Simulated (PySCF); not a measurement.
# One shape, several levels: MgH2 (SMILES [H][Mg][H])

Aim: a comparison of 6 runs (M06-2X/ccECP-cc-pVDZ, PBE/ccECP-cc-pVDZ, SVWN5/ccECP-cc-pVDZ, wB97X-V/ccECP-cc-pVDZ, CCSDT(Q)/ccECP-cc-pVDZ, NEVPT2(2,2)/ccECP-cc-pVDZ) of MgH2. Input form: a Python script.

The results are computed with PySCF 2.14.0.

## 1. The molecule

MgH2: 3 atoms, total charge 0, spin state singlet. SMILES: `[H][Mg][H]`. The Mg1–H3 distance was set to 2.939 Å, away from the relaxed value. At this shape a bond of the SMILES string is far longer than usual.

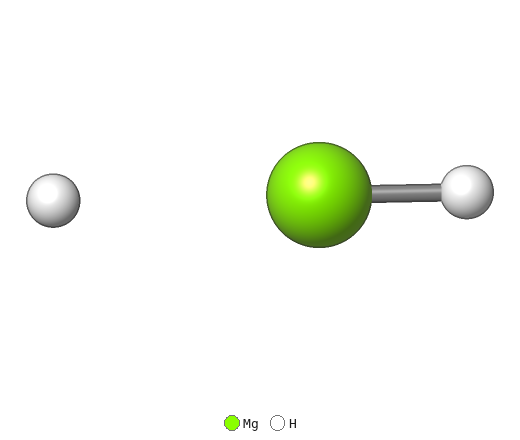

The structure, seen from a chosen angle (magnesium green, hydrogen white).

## 2. The energy at M06-2X/ccECP-cc-pVDZ (core potential) (run 1)

The input, run.py:

```python
from pyscf import gto, dft

mol = gto.M(
    atom='''
Mg    -0.011974    -0.016112     1.307041
H     -0.030554    -0.038292     2.936801
H      0.016880     0.021220    -1.631680
''',
    basis='ccecp-cc-pvdz',
    verbose=3,
    ecp={'Mg': 'ccecp', 'H': 'ccecp'},
    max_memory=1860,
)

mf = dft.RKS(mol)
mf.xc = 'm06-2x'
mf.conv_tol = 1e-10
mf.grids.level = 5
mf.kernel()
if not mf.converged:
    mf = mf.newton().run(mf.mo_coeff, mf.mo_occ)

etot = mf.e_tot
print(f'total energy: {etot:.8f} hartree')
```

On the command line:

```
OMP_NUM_THREADS=1 python run.py
```

The log of the run:

```text
converged SCF energy = -1.89168460717112
total energy: -1.89168461 hartree
```

Wall time 2.1 s (1 thread of Arm Neoverse V2, shared host); peak memory 0.19 GiB.

## 3. The energy at PBE/ccECP-cc-pVDZ (core potential) (run 2)

The input, run.py:

```python
from pyscf import gto, dft

molecule = gto.M(
    atom='''
Mg  -0.011974  -0.016112   1.307041
H   -0.030554  -0.038292   2.936801
H    0.016880   0.021220  -1.631680
''',
    charge=0,
    verbose=4,
    max_memory=1860,
    basis='ccecp-cc-pvdz',
    ecp='ccecp',
)

mf = dft.RKS(molecule)
mf.xc = 'pbe'
mf.conv_tol = 1e-10
mf.grids.level = 5
mf.kernel()
if not mf.converged:
    mf = mf.newton().run(mf.mo_coeff, mf.mo_occ)

energy = mf.e_tot
print('Final energy', energy)
```

On the command line:

```
OMP_NUM_THREADS=1 python run.py
```

The log of the run:

```text
PySCF version 2.14.0

[INPUT] num. atoms = 3
[INPUT] num. electrons = 4
[INPUT] charge = 0
[INPUT] spin (= nelec alpha-beta = 2S) = 0
[INPUT] symmetry False subgroup None
[INPUT] Mole.unit = angstrom
[INPUT] Symbol           X                Y                Z      unit          X                Y                Z       unit  Magmom
[INPUT]  1 Mg    -0.011974000000  -0.016112000000   1.307041000000 AA   -0.022627580616  -0.030447267319   2.469949523578 Bohr   0.0
[INPUT]  2 H     -0.030554000000  -0.038292000000   2.936801000000 AA   -0.057738692010  -0.072361392762   5.549749572349 Bohr   0.0
[INPUT]  3 H      0.016880000000   0.021220000000  -1.631680000000 AA    0.031898576983   0.040099988363  -3.083428322930 Bohr   0.0

[... 67 lines left out ...]
converged SCF energy = -1.90578817311502
Final energy -1.905788173115019
```

Run time: 1.8 s. Hardware: 1 thread of Arm Neoverse V2, shared host; peak memory 0.17 GiB.

Runs 3 to 5 aren't shown in full; the table further down has their settings and results.

## 4. A single-point energy at NEVPT2(2,2)/ccECP-cc-pVDZ (core potential) (run 6)

The input, input.py:

```python
import numpy
from pyscf import gto, scf, mp, mcscf, mrpt

mol = gto.M(
    atom='''
Mg    -0.011974    -0.016112     1.307041
H     -0.030554    -0.038292     2.936801
H      0.016880     0.021220    -1.631680
''',
    spin=0,
    max_memory=1860,
    basis='ccecp-cc-pvdz',
    verbose=3,
    ecp={'Mg': 'ccecp', 'H': 'ccecp'},
)

mf = scf.RHF(mol)
mf.conv_tol = 1e-10
mf.kernel()
if not mf.converged:
    mf = mf.newton().run(mf.mo_coeff, mf.mo_occ)

pt = mp.MP2(scf.addons.convert_to_uhf(mf)).run()
noons, natorbs = mcscf.addons.make_natural_orbitals(pt)
print('natural occupations', numpy.round(noons[:40], 4))
cas = mcscf.CASSCF(mf, 2, 2)
cas.fix_spin_(ss=0.0)
cas.natorb = True
cas.kernel(natorbs)
e_pt2 = mrpt.NEVPT(cas).kernel()
e_final = cas.e_tot + e_pt2
print('E = %.10f Eh' % e_final)
```

On the command line:

```
OMP_NUM_THREADS=1 python input.py
```

The log of the run:

```text
converged SCF energy = -1.81865535470467
E(UMP2) = -1.86930485891418  E_corr = -0.0506495042095095
E(SCS-UMP2) = -1.87892713924294  E_corr = -0.0602717845382718
natural occupations [1.9755e+00 1.9474e+00 4.5600e-02 9.9000e-03 4.2000e-03 4.2000e-03
 2.5000e-03 2.2000e-03 1.9000e-03 1.9000e-03 1.1000e-03 7.0000e-04
 7.0000e-04 5.0000e-04 4.0000e-04 4.0000e-04 2.0000e-04 2.0000e-04
 1.0000e-04 1.0000e-04 1.0000e-04 0.0000e+00 0.0000e+00]
CASSCF energy = -1.85900703476901
CASCI E = -1.85900703476901  E(CI) = -1.02129496425864  S^2 = 0.0000000
Sr    (-1)',   E = -0.00000000001283
Si    (+1)',   E = -0.00000000000000
Sijrs (0)  ,   E = -0.01982699062406
Sijr  (+1) ,   E = -0.00127496830631
Srsi  (-1) ,   E = -0.00234450842245
Srs   (-2) ,   E = -0.00283011622284
Sij   (+2) ,   E = -0.00007905385506
Sir   (0)' ,   E = -0.00055726990738
Nevpt2 Energy = -0.026912907350923
E = -1.8859199421 Eh
```

Wall time 1.3 s (1 thread of Arm Neoverse V2, shared host); peak memory 0.12 GiB.

## 5. All runs side by side

| run | level | nlc grid | integration grid | energy (Eh) | dipole moment (D) of the reference | HOMO energy (eV) | LUMO energy (eV) | wall time |
| --- | --- | --- | --- | --- | --- | --- | --- | --- |
| 1 | M06-2X/ccECP-cc-pVDZ (core potential) | – | 5 | -1.891685 | 2.81 | -6.66 | -1.28 | 2.1 s |
| 2 | PBE/ccECP-cc-pVDZ (core potential) | – | 5 | -1.905788 | 2.52 | -5.06 | -2.68 | 1.8 s |
| 3 | SVWN5/ccECP-cc-pVDZ (core potential) | – | 5 | -1.874259 | 2.49 | -5.05 | -2.65 | 1.4 s |
| 4 | wB97X-V/ccECP-cc-pVDZ (core potential) | 1 | 5 | -1.902626 | 3.01 | -7.96 | -0.12 | 6.3 s |
| 5 | CCSDT(Q)/ccECP-cc-pVDZ (core potential) | – | – | -1.896922 | 3.24 | -7.93 | 0.44 | 1.6 s |
| 6 | NEVPT2(2,2)/ccECP-cc-pVDZ (core potential) | – | – | -1.885920 | 3.24 | -7.93 | 0.44 | 1.3 s |

## 6. Results

```
                                    quantity        value
                         run 6: total energy  -1.88592 Eh
 run 6: dipole moment (Hartree–Fock density)       3.24 D
  run 6: HOMO energy (Hartree–Fock orbitals)     -7.93 eV
  run 6: LUMO energy (Hartree–Fock orbitals)      0.44 eV
run 6: HOMO–LUMO gap (Hartree–Fock orbitals)      8.37 eV
```

What this shows: Over runs 1, 2, 3, 4 the dipole moment (its size) runs from 2.49 D (SVWN5/ccECP-cc-pVDZ) to 3.01 D (wB97X-V/ccECP-cc-pVDZ). Over runs 1, 2, 3, 4 the HOMO–LUMO gap runs from 2.38 eV (PBE/ccECP-cc-pVDZ) to 7.83 eV (wB97X-V/ccECP-cc-pVDZ). Totals of different functionals can't be ranked against each other. All runs together took 15 s, the longest 6.3 s.
